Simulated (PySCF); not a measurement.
## Electronic structure of C₅H₁₃BO in real space

```yaml
atoms:
  - { symbol: B, position_ang: [-0.1430, 0.0880, 0.5232] }
  - { symbol: C, position_ang: [1.1145, -0.6017, -0.1519] }
  - { symbol: C, position_ang: [1.9042, 0.2284, -1.1558] }
  - { symbol: H, position_ang: [0.7430, -1.5284, -0.6344] }
  - { symbol: H, position_ang: [1.7849, -0.9735, 0.6458] }
  - { symbol: H, position_ang: [2.7488, -0.3317, -1.5865] }
  - { symbol: H, position_ang: [1.2729, 0.5616, -1.9941] }
  - { symbol: H, position_ang: [2.3195, 1.1357, -0.6894] }
  - { symbol: C, position_ang: [-0.7774, 1.4476, 0.0303] }
  - { symbol: C, position_ang: [-1.6810, 1.2058, -1.1854] }
  - { symbol: H, position_ang: [0.0080, 2.1735, -0.2402] }
  - { symbol: H, position_ang: [-1.3707, 1.8958, 0.8440] }
  - { symbol: H, position_ang: [-2.1284, 2.1408, -1.5585] }
  - { symbol: H, position_ang: [-1.1289, 0.7538, -2.0256] }
  - { symbol: H, position_ang: [-2.5096, 0.5235, -0.9376] }
  - { symbol: O, position_ang: [-0.7997, -0.5279, 1.5445] }
  - { symbol: C, position_ang: [-0.4406, -1.7829, 2.0547] }
  - { symbol: H, position_ang: [0.5648, -1.7693, 2.5085] }
  - { symbol: H, position_ang: [-0.4527, -2.5634, 1.2750] }
  - { symbol: H, position_ang: [-1.1660, -2.0614, 2.8328] }
```

Geometry: PBE0-D3(BJ)/def2-SVP.

Theory: PBE0/def2-SVPD, SCF density, gas phase in PySCF.

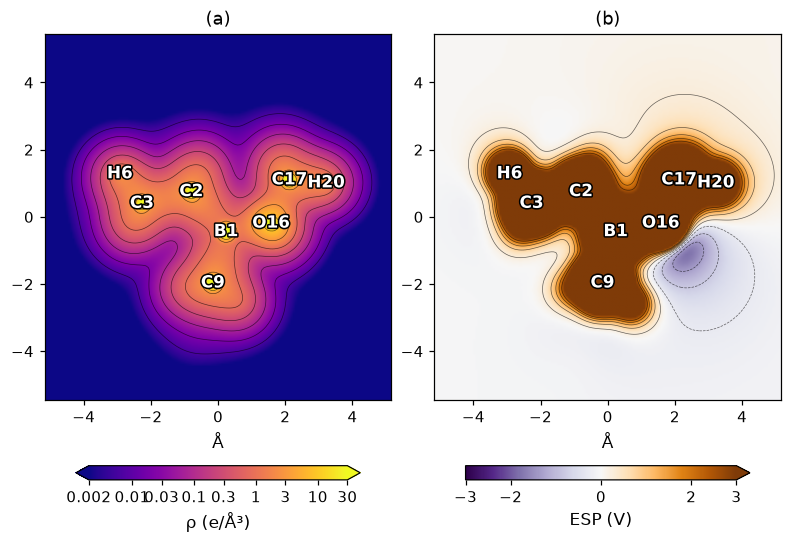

Figure 1. (a) electron density; (b) molecular electrostatic potential on the plane of atoms C9, B1 and O16.

> What does the map show?

The plane passes through B, C, H and O nuclei.
B–O (1.36 Å): the density is about 2.1 e/Å³ at the midpoint.
C–O (1.40 Å): the density is about 2.1 e/Å³ at the midpoint, with its minimum of 1.7 e/Å³ about 0.5 Å from C.
C–C (1.52 Å): ρ at the midpoint is about 1.6 e/Å³.
C–B (1.58 Å): ρ is about 1.4 e/Å³ halfway.
C–H (1.10 Å): ρ at the midpoint is about 2 e/Å³.
In this plane, outside the dense part of the molecule, the potential is most negative (−1.8 V) near O16.

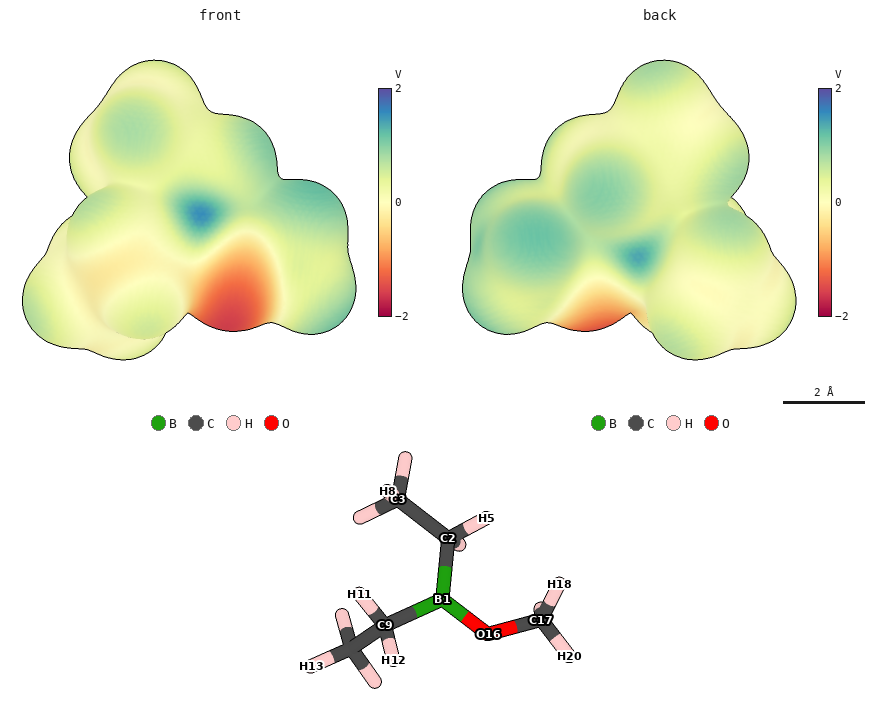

Figure 2. The electrostatic potential painted on the density surface at 0.004 e/bohr³, seen from the front and from behind; the colour scale runs from red (negative) to blue (positive). The bare structure is drawn below in the same view.

> Where is the surface potential most negative and most positive?

The most negative region (about −1.5 V) lies over O16, the most positive (about +1.4 V) over B1. O16 is a likely acceptor of a hydrogen bond.

> How polar is the molecule by this calculation?

Its dipole moment is 1.32 D.

Run time: the TDDFT PBE0/def2-SVPD run behind this (20 atoms in its input) took 60 s of wall time on one thread of Arm Neoverse V1, with a peak memory of 1 GiB. The host was shared with other jobs, which can slow a run.
